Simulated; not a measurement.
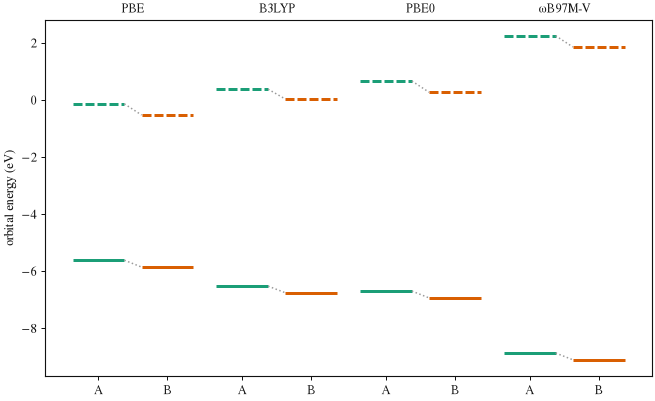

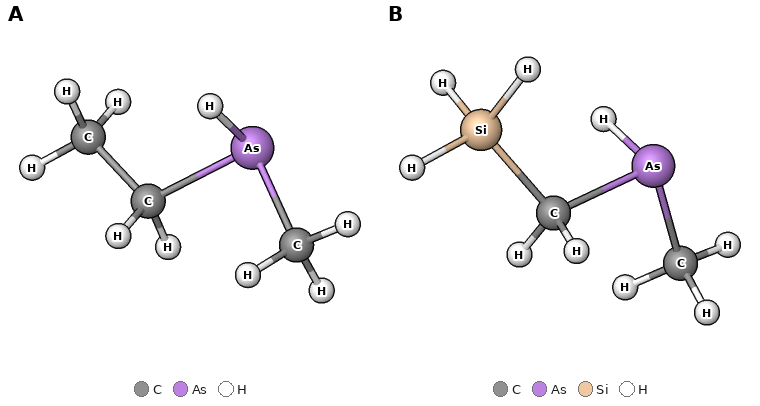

One change: A, C₃H₉As (SMILES CC[AsH]C), becomes B, C₂H₉AsSi (SMILES C[AsH]C[SiH3]). CH₃ on C is replaced by SiH₃. HOMO (solid) and LUMO (dashed) computed in def2-TZVPP at PBE0-D4/def2-TZVP geometries, both minima by their frequencies, gas phase. Empty levels above zero depend strongly on the basis.

Q: What does the change do to HOMO and LUMO?

A: PBE: the HOMO falls by 0.24 eV, the LUMO falls by 0.39 eV, and the separation goes from 5.48 to 5.33 eV. B3LYP: the HOMO falls by 0.23 eV, the LUMO falls by 0.35 eV, and the separation goes from 6.90 to 6.79 eV. PBE0: the HOMO falls by 0.24 eV, the LUMO falls by 0.39 eV, and the separation goes from 7.36 to 7.21 eV. ωB97M-V: the HOMO falls by 0.24 eV, the LUMO falls by 0.39 eV, and the separation goes from 11.11 to 10.96 eV.

Q: Do the functionals agree on the effect?

A: They agree on the direction for both levels; the HOMO shift lies between −0.24 and −0.23 eV and the LUMO shift between −0.39 and −0.35 eV, while the separations themselves differ by up to 5.6 eV between functionals.

Known limits of this run: one conformer of each flexible molecule.
